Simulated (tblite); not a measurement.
# Run report: C8H13Cl, geometry relaxation

System: C8H13Cl.
Method: GFN2-xTB geometry optimisation, gas phase (tblite 0.8.0).

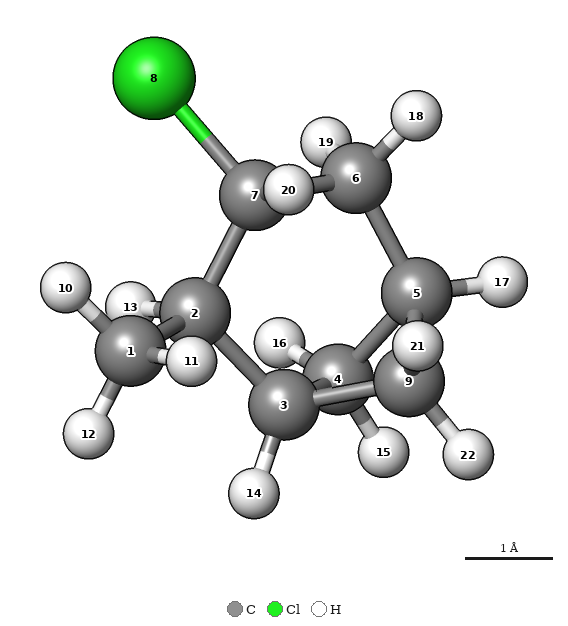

Figure 1. The input geometry (ball-and-stick view, seen at a tilt; atoms are numbered from 1 in the order of the input). Bond lengths as drawn: C–C 1.53 to 1.57 Å, C–Cl 1.80 Å and C–H 1.09 to 1.12 Å.

Results in brief:

- outcome: converged
- total energy: −770.6281 eV
- hardware: 1 CPU thread, shared host
- wall time: 0.58 s
- peak memory: 0.18 GiB

Input file:
```
{"job": {"kind": "relax", "xc": "GFN2-xTB", "basis": "xTB"}, "charge": 0, "multiplicity": 1}
C      2.291400     0.127100    -0.725400
C      1.086400    -0.080400     0.199100
C      0.081700    -1.032500    -0.458900
C     -1.045400    -1.446600     0.527600
C     -1.697900    -0.090400     0.187300
C     -1.073000     1.055900     0.981400
C      0.396700     1.253800     0.554800
Cl     1.302000     2.145300     1.823400
C     -1.077600    -0.319100    -1.236700
H      3.027400     0.784700    -0.265500
H      1.965600     0.572800    -1.676800
H      2.765200    -0.827500    -0.953100
H      1.457100    -0.568300     1.131700
H      0.540500    -1.874500    -0.984900
H     -1.629100    -2.319400     0.218100
H     -0.749800    -1.602900     1.590200
H     -2.789000    -0.080800     0.228700
H     -1.624300     1.980100     0.807400
H     -1.152000     0.838100     2.061100
H      0.411300     1.904900    -0.316900
H     -0.826100     0.579300    -1.814100
H     -1.671600    -0.980500    -1.879200
```

The first line tells a small driver script what to run in tblite; the rest is the geometry in Å.

Launched with:
```bash
OMP_NUM_THREADS=1 python <driver script> task.json out
```

What the program printed:
```
step      E/eV     max force
  0    -770.41533    1.673
  1    -770.51676    0.757
  2    -770.55060    0.540
  3    -770.57970    0.422
  4    -770.59186    0.295
  5    -770.60129    0.192
  6    -770.60640    0.157
  7    -770.61050    0.147
  8    -770.61324    0.117
  9    -770.61537    0.112
 10    -770.61704    0.111
 11    -770.61866    0.101
 12    -770.62031    0.098
 13    -770.62180    0.105
 14    -770.62298    0.084
 15    -770.62389    0.072
 16    -770.62458    0.058
 17    -770.62503    0.039
 18    -770.62531    0.034
 19    -770.62549    0.034
 20    -770.62566    0.030
 21    -770.62585    0.042
 22    -770.62603    0.036
 23    -770.62617    0.022
 24    -770.62627    0.022
 25    -770.62637    0.030
 26    -770.62648    0.032
 27    -770.62659    0.022
 28    -770.62670    0.025
 29    -770.62682    0.028
 30    -770.62694    0.039
 31    -770.62706    0.035
 32    -770.62718    0.024
 33    -770.62730    0.040
 34    -770.62745    0.045
 35    -770.62762    0.033
 36    -770.62776    0.025
 37    -770.62786    0.025
 38    -770.62794    0.023
 39    -770.62800    0.024
 40    -770.62805    0.014
 41    -770.62808    0.010
 42    -770.62810    0.009
```

Trajectory as extended XYZ (Å, eV, eV/Å), 10 of the 43 frames kept, from step=0 to step=42:
```
22
Properties=species:S:1:pos:R:3:forces:R:3 step=0 energy=-770.41533
C     2.2914    0.1271   -0.7254   -0.1970   0.2160  -0.2380
C     1.0864   -0.0804    0.1991    0.1940  -0.3000   0.2210
C     0.0817   -1.0325   -0.4589   -1.4620  -0.7030  -0.4080
C    -1.0454   -1.4466    0.5276    0.7440   0.3810   1.2200
C    -1.6979   -0.0904    0.1873   -0.3680  -1.0280  -0.8660
C    -1.0730    1.0559    0.9814    0.1980  -0.2130   0.0210
C     0.3967    1.2538    0.5548   -0.3220  -0.4300  -0.0110
Cl    1.3020    2.1453    1.8234   -0.0740  -0.1860  -0.1250
C    -1.0776   -0.3191   -1.2367    0.6700   1.0800   0.7200
H     3.0274    0.7847   -0.2655   -0.0690  -0.0350  -0.0200
H     1.9656    0.5728   -1.6768    0.1090  -0.1020   0.3120
H     2.7652   -0.8275   -0.9531   -0.0280   0.0810   0.0930
H     1.4571   -0.5683    1.1317   -0.2760   0.2920  -0.4260
H     0.5405   -1.8745   -0.9849    0.2940   0.2540   0.0800
H    -1.6291   -2.3194    0.2181    0.1720   0.3400  -0.1430
H    -0.7498   -1.6029    1.5902   -0.1020   0.1470  -0.5790
H    -2.7890   -0.0808    0.2287    0.0100   0.2130   0.0900
H    -1.6243    1.9801    0.8074    0.0040   0.0490  -0.0420
H    -1.1520    0.8381    2.0611    0.1360  -0.0410  -0.3890
H     0.4113    1.9049   -0.3169    0.1100   0.0860  -0.1020
H    -0.8261    0.5793   -1.8141    0.0100  -0.1800   0.1250
H    -1.6716   -0.9805   -1.8792    0.2490   0.0790   0.4660
22
Properties=species:S:1:pos:R:3:forces:R:3 step=5 energy=-770.60129
C     2.2757    0.1280   -0.7265    0.0200   0.0140  -0.0660
C     1.0697   -0.1019    0.1825    0.1280   0.0890   0.0840
C     0.0504   -1.0512   -0.4610    0.0180   0.0480  -0.0090
C    -1.0309   -1.4327    0.5594    0.0430   0.0130   0.0380
C    -1.7156   -0.1141    0.1770    0.0000   0.0290  -0.0300
C    -1.0805    1.0335    0.9590    0.0610   0.0960   0.0710
C     0.3765    1.2205    0.5321   -0.0020   0.0590  -0.0220
Cl    1.2870    2.1105    1.8055   -0.0600  -0.1780  -0.0290
C    -1.0561   -0.2813   -1.2034    0.0240   0.0200  -0.0020
H     3.0115    0.7826   -0.2634   -0.1090   0.0160   0.0710
H     1.9659    0.5747   -1.6679   -0.0320   0.0140  -0.0400
H     2.7630   -0.8188   -0.9442    0.0110  -0.0370  -0.0010
H     1.4336   -0.5573    1.1085   -0.0380  -0.0710   0.0520
H     0.5622   -1.8583   -0.9860   -0.0350   0.0020  -0.0250
H    -1.6076   -2.2872    0.2168   -0.0320  -0.0990   0.0450
H    -0.7354   -1.5851    1.5953    0.0380   0.0940   0.0020
H    -2.8028   -0.0661    0.2312   -0.0230  -0.0190  -0.0250
H    -1.6182    1.9684    0.7983   -0.0570   0.0290  -0.0760
H    -1.1370    0.8209    2.0280    0.0370  -0.0940   0.0280
H     0.4224    1.8982   -0.3203   -0.0050  -0.0290  -0.1370
H    -0.8072    0.5936   -1.7988    0.0860   0.0720   0.1560
H    -1.6368   -0.9576   -1.8227   -0.0730  -0.0680  -0.0850
22
Properties=species:S:1:pos:R:3:forces:R:3 step=9 energy=-770.61537
C     2.2745    0.1282   -0.7315   -0.0260  -0.0070   0.0500
C     1.0735   -0.1007    0.1835   -0.0780  -0.0600  -0.0370
C     0.0519   -1.0477   -0.4599   -0.0160  -0.0330  -0.0080
C    -1.0275   -1.4294    0.5637   -0.0190   0.0030  -0.0140
C    -1.7172   -0.1125    0.1762    0.0070  -0.0130   0.0100
C    -1.0802    1.0374    0.9575   -0.0280  -0.0360  -0.0490
C     0.3746    1.2218    0.5211   -0.0030  -0.0290  -0.0140
Cl    1.2788    2.0794    1.8027    0.0580   0.0360   0.0670
C    -1.0534   -0.2773   -1.2009   -0.0170  -0.0210  -0.0120
H     2.9937    0.7873   -0.2525    0.0060   0.0320  -0.0060
H     1.9608    0.5766   -1.6728    0.0060  -0.0290   0.0210
H     2.7641   -0.8201   -0.9433    0.0130   0.0370  -0.0130
H     1.4249   -0.5648    1.1126    0.0090   0.0270  -0.0210
H     0.5598   -1.8537   -0.9898   -0.0260  -0.0160  -0.0100
H    -1.6035   -2.2918    0.2290    0.0320  -0.0080   0.0890
H    -0.7251   -1.5655    1.5998    0.0140   0.0450   0.0020
H    -2.8062   -0.0665    0.2271    0.0320  -0.0200  -0.0140
H    -1.6246    1.9692    0.7875    0.0040  -0.0230   0.0430
H    -1.1274    0.8052    2.0249    0.0120   0.0500  -0.0380
H     0.4234    1.8908   -0.3417   -0.0030  -0.0230   0.0000
H    -0.7897    0.6091   -1.7712   -0.0010   0.0060   0.0290
H    -1.6358   -0.9555   -1.8231    0.0230   0.0810  -0.0740
22
Properties=species:S:1:pos:R:3:forces:R:3 step=14 energy=-770.62298
C     2.2694    0.1284   -0.7260    0.0290   0.0100  -0.0480
C     1.0652   -0.1090    0.1790    0.0480  -0.0020   0.0030
C     0.0463   -1.0558   -0.4643   -0.0190  -0.0110  -0.0080
C    -1.0263   -1.4284    0.5689    0.0190  -0.0150   0.0210
C    -1.7185   -0.1171    0.1729   -0.0160  -0.0320  -0.0260
C    -1.0816    1.0348    0.9484   -0.0090  -0.0010   0.0320
C     0.3731    1.2164    0.5157    0.0110  -0.0010   0.0240
Cl    1.2848    2.0649    1.8101   -0.0350  -0.0140  -0.0750
C    -1.0536   -0.2763   -1.2033    0.0120   0.0240  -0.0110
H     2.9796    0.7979   -0.2469   -0.0070   0.0030   0.0020
H     1.9579    0.5702   -1.6696   -0.0210   0.0230  -0.0280
H     2.7711   -0.8110   -0.9440    0.0270  -0.0150   0.0350
H     1.4199   -0.5647    1.1091   -0.0050  -0.0380   0.0160
H     0.5498   -1.8619   -0.9976   -0.0120  -0.0240   0.0050
H    -1.5965   -2.3039    0.2649   -0.0120  -0.0030   0.0280
H    -0.7124   -1.5372    1.6050    0.0170   0.0130   0.0050
H    -2.8058   -0.0741    0.2206   -0.0310  -0.0060   0.0050
H    -1.6292    1.9648    0.7906   -0.0030   0.0300  -0.0350
H    -1.1192    0.8092    2.0148   -0.0260  -0.0180   0.0570
H     0.4258    1.8801   -0.3502    0.0280   0.0410   0.0460
H    -0.7781    0.6225   -1.7464    0.0060   0.0130  -0.0350
H    -1.6321   -0.9305   -1.8525   -0.0010   0.0240  -0.0160
22
Properties=species:S:1:pos:R:3:forces:R:3 step=19 energy=-770.62549
C     2.2705    0.1292   -0.7293   -0.0080  -0.0030   0.0090
C     1.0665   -0.1141    0.1764   -0.0030   0.0130   0.0010
C     0.0440   -1.0594   -0.4670    0.0080   0.0100  -0.0010
C    -1.0247   -1.4284    0.5719   -0.0040   0.0120  -0.0020
C    -1.7210   -0.1202    0.1711    0.0030   0.0210   0.0060
C    -1.0849    1.0325    0.9496    0.0110   0.0060  -0.0020
C     0.3720    1.2113    0.5159    0.0000   0.0010   0.0110
Cl    1.2838    2.0607    1.8039    0.0050   0.0000   0.0190
C    -1.0524   -0.2729   -1.2055   -0.0020   0.0020   0.0050
H     2.9743    0.8033   -0.2466   -0.0090   0.0050  -0.0170
H     1.9545    0.5704   -1.6730    0.0130  -0.0200   0.0050
H     2.7796   -0.8088   -0.9386    0.0090   0.0130  -0.0030
H     1.4186   -0.5721    1.1078    0.0060  -0.0160  -0.0260
H     0.5430   -1.8693   -0.9990   -0.0070  -0.0050  -0.0010
H    -1.5957   -2.3086    0.2839   -0.0040   0.0000   0.0000
H    -0.7041   -1.5246    1.6076    0.0110   0.0060  -0.0030
H    -2.8092   -0.0791    0.2189    0.0020  -0.0070  -0.0020
H    -1.6290    1.9651    0.7859    0.0090  -0.0140  -0.0090
H    -1.1237    0.8087    2.0185   -0.0290   0.0000  -0.0180
H     0.4307    1.8834   -0.3436   -0.0140  -0.0120   0.0090
H    -0.7728    0.6286   -1.7441    0.0080  -0.0040   0.0070
H    -1.6305   -0.9164   -1.8655   -0.0060  -0.0080   0.0130
22
Properties=species:S:1:pos:R:3:forces:R:3 step=23 energy=-770.62617
C     2.2701    0.1293   -0.7296    0.0100   0.0070  -0.0110
C     1.0664   -0.1152    0.1753    0.0090  -0.0060  -0.0030
C     0.0429   -1.0590   -0.4682   -0.0010  -0.0080  -0.0010
C    -1.0244   -1.4259    0.5725    0.0100  -0.0100   0.0070
C    -1.7209   -0.1187    0.1708   -0.0030  -0.0160  -0.0080
C    -1.0852    1.0323    0.9499   -0.0100   0.0020  -0.0050
C     0.3724    1.2095    0.5192    0.0080  -0.0030   0.0140
Cl    1.2848    2.0594    1.8074   -0.0040  -0.0160   0.0110
C    -1.0524   -0.2711   -1.2054    0.0040  -0.0050  -0.0060
H     2.9711    0.8081   -0.2502   -0.0010   0.0150   0.0040
H     1.9559    0.5658   -1.6752   -0.0080  -0.0070  -0.0170
H     2.7852   -0.8057   -0.9366    0.0010  -0.0050   0.0060
H     1.4203   -0.5801    1.1019    0.0050   0.0040   0.0060
H     0.5385   -1.8717   -0.9989    0.0080   0.0040  -0.0090
H    -1.5956   -2.3081    0.2906   -0.0020   0.0070  -0.0090
H    -0.6986   -1.5185    1.6066    0.0010   0.0030   0.0130
H    -2.8090   -0.0820    0.2179   -0.0060   0.0140   0.0020
H    -1.6269    1.9642    0.7805   -0.0070   0.0210   0.0010
H    -1.1338    0.8078    2.0176   -0.0020   0.0140   0.0020
H     0.4288    1.8828   -0.3395    0.0010  -0.0130   0.0070
H    -0.7686    0.6298   -1.7420   -0.0050   0.0030  -0.0060
H    -1.6314   -0.9136   -1.8654   -0.0070  -0.0040   0.0030
22
Properties=species:S:1:pos:R:3:forces:R:3 step=28 energy=-770.62670
C     2.2713    0.1310   -0.7324   -0.0150  -0.0040   0.0060
C     1.0683   -0.1176    0.1742   -0.0040   0.0090   0.0070
C     0.0434   -1.0600   -0.4692    0.0010   0.0050   0.0010
C    -1.0224   -1.4250    0.5740   -0.0080   0.0080  -0.0050
C    -1.7210   -0.1190    0.1703    0.0020   0.0140   0.0040
C    -1.0880    1.0335    0.9490    0.0150   0.0040   0.0060
C     0.3727    1.2056    0.5240    0.0010   0.0070  -0.0040
Cl    1.2843    2.0521    1.8154   -0.0110  -0.0230   0.0000
C    -1.0522   -0.2717   -1.2059   -0.0040   0.0020   0.0070
H     2.9674    0.8165   -0.2538   -0.0140  -0.0030  -0.0200
H     1.9549    0.5591   -1.6818    0.0000  -0.0050   0.0110
H     2.7903   -0.8037   -0.9330    0.0060   0.0130   0.0050
H     1.4246   -0.5848    1.0990    0.0050   0.0050  -0.0020
H     0.5383   -1.8721   -1.0018    0.0020  -0.0010   0.0010
H    -1.5954   -2.3060    0.2926    0.0040  -0.0080   0.0060
H    -0.6952   -1.5139    1.6086   -0.0090  -0.0070  -0.0120
H    -2.8094   -0.0801    0.2174    0.0030  -0.0070  -0.0030
H    -1.6262    1.9681    0.7762    0.0080  -0.0130  -0.0080
H    -1.1428    0.8126    2.0171    0.0020   0.0080   0.0050
H     0.4290    1.8788   -0.3340    0.0190   0.0110   0.0000
H    -0.7684    0.6298   -1.7424   -0.0090  -0.0100  -0.0020
H    -1.6339   -0.9137   -1.8642    0.0070  -0.0020  -0.0040
22
Properties=species:S:1:pos:R:3:forces:R:3 step=33 energy=-770.62730
C     2.2687    0.1319   -0.7347    0.0090   0.0040  -0.0060
C     1.0686   -0.1195    0.1740    0.0000  -0.0050  -0.0070
C     0.0433   -1.0605   -0.4698   -0.0010   0.0020   0.0040
C    -1.0223   -1.4234    0.5746   -0.0020  -0.0090   0.0000
C    -1.7210   -0.1176    0.1705   -0.0020  -0.0100   0.0010
C    -1.0883    1.0355    0.9485   -0.0100  -0.0060  -0.0150
C     0.3742    1.2027    0.5281   -0.0030  -0.0040  -0.0070
Cl    1.2816    2.0345    1.8282    0.0230   0.0160   0.0280
C    -1.0529   -0.2719   -1.2055    0.0010   0.0010  -0.0060
H     2.9581    0.8284   -0.2641    0.0030   0.0160   0.0070
H     1.9508    0.5490   -1.6877   -0.0200  -0.0030  -0.0110
H     2.7990   -0.7977   -0.9261    0.0000  -0.0090  -0.0010
H     1.4308   -0.5882    1.0957   -0.0140  -0.0010   0.0040
H     0.5382   -1.8718   -1.0041   -0.0090   0.0010   0.0130
H    -1.5937   -2.3065    0.2973   -0.0080  -0.0040  -0.0060
H    -0.6943   -1.5104    1.6084    0.0020  -0.0040   0.0090
H    -2.8093   -0.0798    0.2161    0.0000  -0.0030   0.0050
H    -1.6230    1.9700    0.7675    0.0000   0.0010  -0.0080
H    -1.1513    0.8219    2.0181    0.0150  -0.0040  -0.0160
H     0.4375    1.8790   -0.3274    0.0080   0.0160   0.0090
H    -0.7710    0.6282   -1.7444    0.0070   0.0120  -0.0020
H    -1.6341   -0.9144   -1.8639    0.0010  -0.0070   0.0050
22
Properties=species:S:1:pos:R:3:forces:R:3 step=37 energy=-770.62786
C     2.2673    0.1336   -0.7381   -0.0060   0.0030   0.0000
C     1.0693   -0.1204    0.1732    0.0030   0.0010   0.0060
C     0.0424   -1.0601   -0.4692    0.0050  -0.0060  -0.0010
C    -1.0229   -1.4243    0.5753    0.0010   0.0120   0.0000
C    -1.7215   -0.1186    0.1699    0.0040   0.0100   0.0000
C    -1.0884    1.0367    0.9444    0.0060   0.0080  -0.0020
C     0.3774    1.2018    0.5322    0.0020   0.0000   0.0050
Cl    1.2832    2.0200    1.8461   -0.0060  -0.0010  -0.0120
C    -1.0532   -0.2719   -1.2062   -0.0020  -0.0100   0.0070
H     2.9488    0.8430   -0.2741   -0.0040  -0.0020  -0.0050
H     1.9415    0.5378   -1.6945    0.0010  -0.0080  -0.0040
H     2.8072   -0.7929   -0.9200   -0.0070   0.0090  -0.0060
H     1.4326   -0.5910    1.0932   -0.0060  -0.0040   0.0080
H     0.5362   -1.8719   -1.0025    0.0060  -0.0120  -0.0030
H    -1.5946   -2.3083    0.2992    0.0060   0.0140  -0.0050
H    -0.6942   -1.5097    1.6095   -0.0050  -0.0040  -0.0050
H    -2.8100   -0.0808    0.2164    0.0050   0.0020   0.0030
H    -1.6201    1.9714    0.7560   -0.0070  -0.0010  -0.0050
H    -1.1546    0.8296    2.0148    0.0020  -0.0100  -0.0090
H     0.4493    1.8847   -0.3176    0.0030   0.0090   0.0180
H    -0.7727    0.6287   -1.7470    0.0000  -0.0150   0.0200
H    -1.6336   -0.9179   -1.8618   -0.0010   0.0040  -0.0110
22
Properties=species:S:1:pos:R:3:forces:R:3 step=42 energy=-770.62810
C     2.2655    0.1347   -0.7397   -0.0010  -0.0020  -0.0020
C     1.0695   -0.1211    0.1734   -0.0020   0.0000  -0.0020
C     0.0428   -1.0613   -0.4689    0.0020  -0.0010   0.0020
C    -1.0225   -1.4234    0.5759   -0.0010  -0.0030   0.0020
C    -1.7209   -0.1183    0.1696    0.0020   0.0000   0.0020
C    -1.0880    1.0382    0.9421   -0.0040  -0.0030   0.0020
C     0.3790    1.2015    0.5346   -0.0070  -0.0020  -0.0060
Cl    1.2830    2.0137    1.8524    0.0020   0.0030   0.0070
C    -1.0532   -0.2738   -1.2060    0.0020   0.0010  -0.0010
H     2.9439    0.8494   -0.2797   -0.0010   0.0010  -0.0040
H     1.9374    0.5317   -1.6982   -0.0040   0.0020  -0.0010
H     2.8098   -0.7895   -0.9185    0.0000  -0.0030  -0.0020
H     1.4323   -0.5928    1.0933    0.0020   0.0030  -0.0020
H     0.5361   -1.8742   -1.0019    0.0030  -0.0010   0.0060
H    -1.5944   -2.3065    0.2992   -0.0050  -0.0010  -0.0040
H    -0.6946   -1.5096    1.6100    0.0000  -0.0010   0.0050
H    -2.8094   -0.0806    0.2172    0.0040   0.0020   0.0000
H    -1.6201    1.9722    0.7503    0.0020  -0.0020   0.0040
H    -1.1561    0.8311    2.0122   -0.0060   0.0010   0.0020
H     0.4550    1.8890   -0.3107    0.0010   0.0010  -0.0040
H    -0.7722    0.6273   -1.7443    0.0090   0.0030   0.0000
H    -1.6335   -0.9183   -1.8631    0.0010   0.0020  -0.0030
```

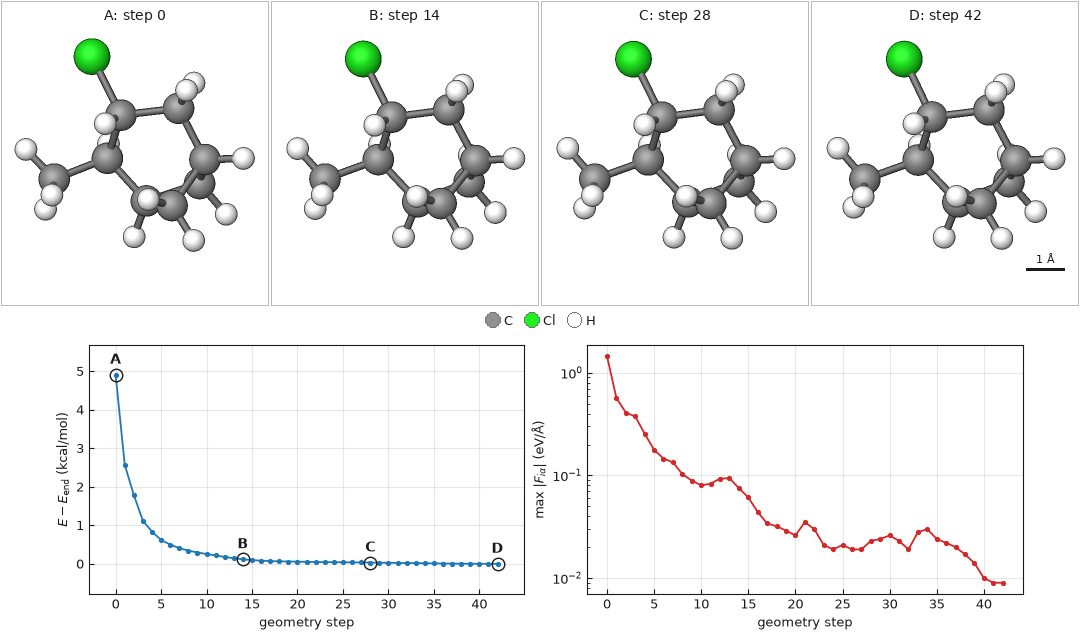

Figure 2. Frames of the relaxation (ball-and-stick view, seen at a tilt) above the curves, on which the letters mark them (steps are counted from 0).

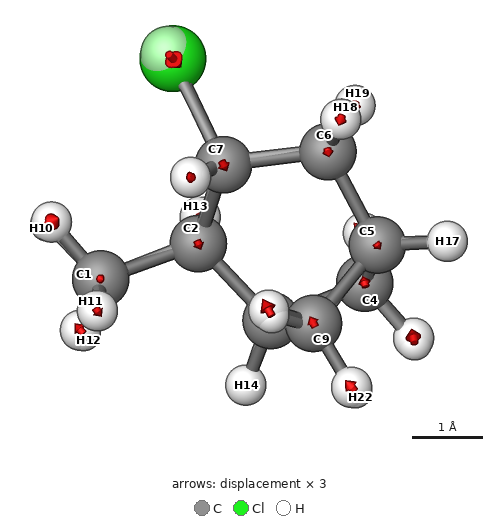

Figure 3. Start (faint) and end (solid) with the displacements as red arrows, magnified 3 times (ball-and-stick view, seen at a tilt). The two geometries are laid on each other by the best rigid fit. The atom that moves furthest after the best rigid fit is Cl8 (0.14 Å). Largest moves by element: Cl 0.14 Å, H 0.11 Å, C 0.06 Å. Among the contacts that change: C3–C9 1.568 → 1.538 Å, C4–H16 1.114 → 1.088 Å, C2–H13 1.116 → 1.096 Å, C3–C4 1.554 → 1.535 Å. Among the angles that change: C6–C5–C9 114.8° → 110.4°, C4–C3–H14 113.9° → 118.1°, C2–C3–C9 114.5° → 111.3°. Over 42 geometry steps the energy falls by 4.91 kcal/mol. Largest force component: 1.5 eV/Å at the start, 0.009 eV/Å at the end. (Atoms are counted from 1 in the order of the input.)

Hardware: one thread of Arm Neoverse N1. The machine was shared with other jobs.
